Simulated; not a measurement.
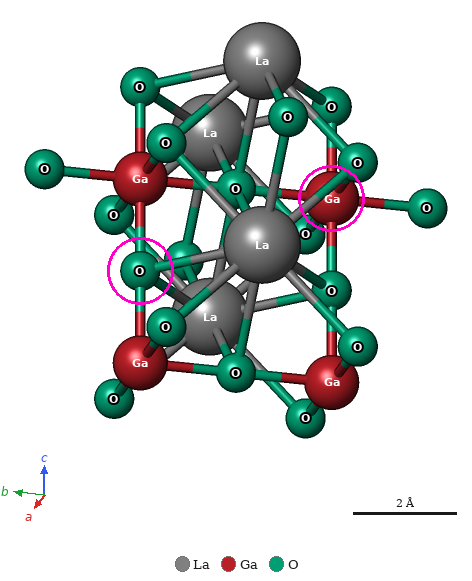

Perfect LaGaO$_{3}$. A ball-and-stick model of the atoms within 4.4 Å of one point, seen from a free direction.

Theory: DFT, PBEsol, PAW, plane waves. (plane-wave cutoff 420 eV; k-point mesh 1 × 1 × 1; mesh shifted by (0.25, 0.25, 0.25); no spin polarisation) Fermi-Dirac smearing of 0.01 eV. The axes drawn are those of the host's conventional cell.

A gallium atom is replaced by lithium and an oxygen atom is taken out (a vacancy), the two sites 4.3 Å apart at the ringed places, in charge state 0. The supercell has 40 sites, and the atoms are relaxed at the host's cell.

> Predict the relaxed surroundings of the defect.

In the host the Ga atom has 6 O at 1.93 Å; the Li atom ends with 6 O at 1.99 to 2.18 Å. Around the empty O site the host had 2 Ga at 1.93 Å; after relaxation the nearest atoms are 2 Ga at 2.03 to 2.06 Å, 1 O at 2.24 Å. Of the host's atoms, an oxygen atom moves furthest from its site, by 0.58 Å. The Li atom itself moves about 0.06 Å from where it was put, the exact value depending on how a shift of the host is counted.

The relaxed defect, seen from the same direction:

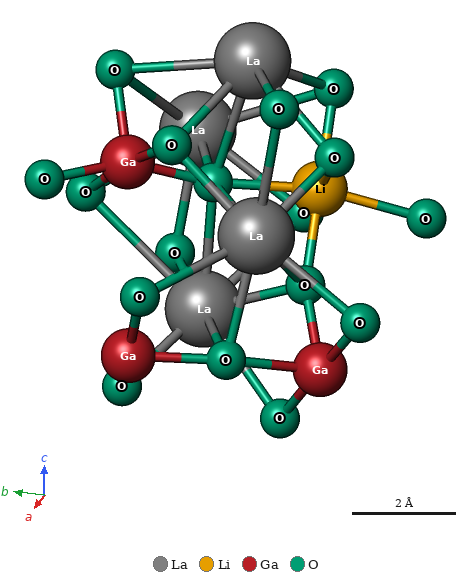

Limits of the set-up: the periodic images lie only 7.7 Å apart, so the values are limited by the cell's size.

Timing: the PBEsol relaxation behind this (39 atoms in its input) needed 38 s (wall time) on 8 threads of Arm Neoverse V2. Command: `dft run in.yaml --threads 8 --pin off --max-ram 13300MiB --runs-dir r --events-out ev --progress --plain`. The machine was shared, and the program was a development build.
